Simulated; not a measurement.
**C2H6STe: density, localisation and related maps**

```tsv
atom	x (Å)	y (Å)	z (Å)
C	-0.4638	1.1536	0.0214
C	-0.0486	-0.3110	-0.0400
S	1.5557	-0.5698	-0.8655
Te	0.0536	-1.1305	1.9815
H	0.2681	1.7522	0.5648
H	-0.5412	1.5634	-0.9877
H	-1.4370	1.2656	0.5029
H	-0.8042	-0.9001	-0.5513
H	1.1706	-0.2032	-2.0933
H	0.3300	-2.6716	1.4701
```

Core potentials replace the inner electrons of Te.

These are results of RHF/def2-SVP, not measurements.

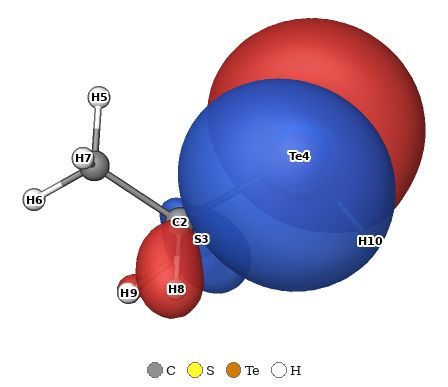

Figure 1. The HOMO at ±0.08 Å⁻³ᐟ² (red and blue are the two phases), seen at an oblique angle.

### Describe this orbital and give its energy.

Its weight (Hirshfeld) is mainly on Te4 (about 90 %). Its energy is −8.50 eV.

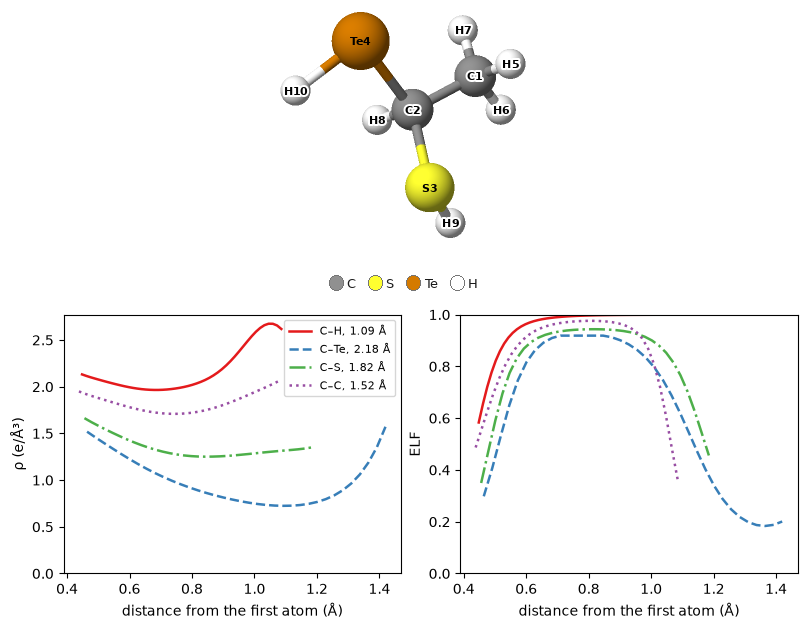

Figure 2. Electron density and electron localisation function along straight lines between neighbouring atoms. The curves leave out the atomic cores. The structure is drawn too.

### What can be read from the curves?

C–H (1.09 Å): ρ is about 2 e/Å³ halfway; the ELF climbs to about 1 towards the hydrogen, as it does in any bond to H; a covalent bond by its length.
C–Te (2.18 Å): ρ at the midpoint is about 0.72 e/Å³; the ELF peaks at about 0.90 between the atoms: a shared electron pair.
C–S (1.82 Å): ρ is about 1.3 e/Å³ halfway; the ELF peaks at about 0.95 between the atoms; a shared electron pair.
C–C (1.52 Å): the density is about 1.7 e/Å³ at the midpoint; the ELF peaks at about 1 between the atoms: localised, covalent bonding.

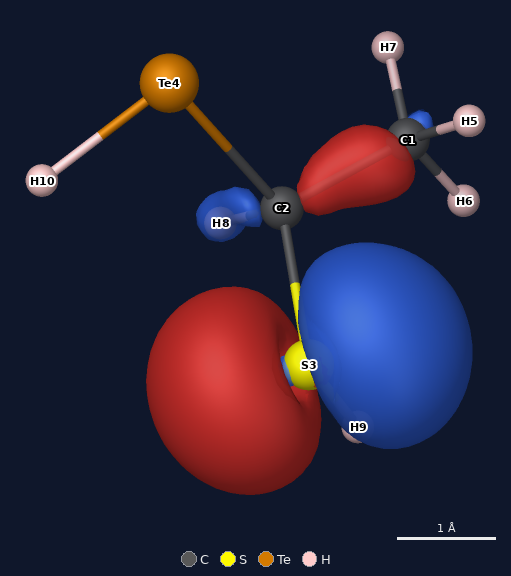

Figure 3. The HOMO−1 at ±0.15 Å⁻³ᐟ² (red and blue are the two phases), seen at a tilt.

### What is the character of this orbital?

By Hirshfeld shares it lies mainly on S3 (about 80 %); largely a lone pair of S3. Its energy is −9.87 eV.

The run behind this (10 atoms in its input) needed 24 s on 2 threads of Arm Neoverse N1, with a peak memory of 0.23 GiB. Launch command: `dft run input.yaml --threads 2 --pin off --max-ram 3072MiB --backend cpu --events-out ev --progress --plain --runs-dir out`. The host was shared, and the program was a development build.
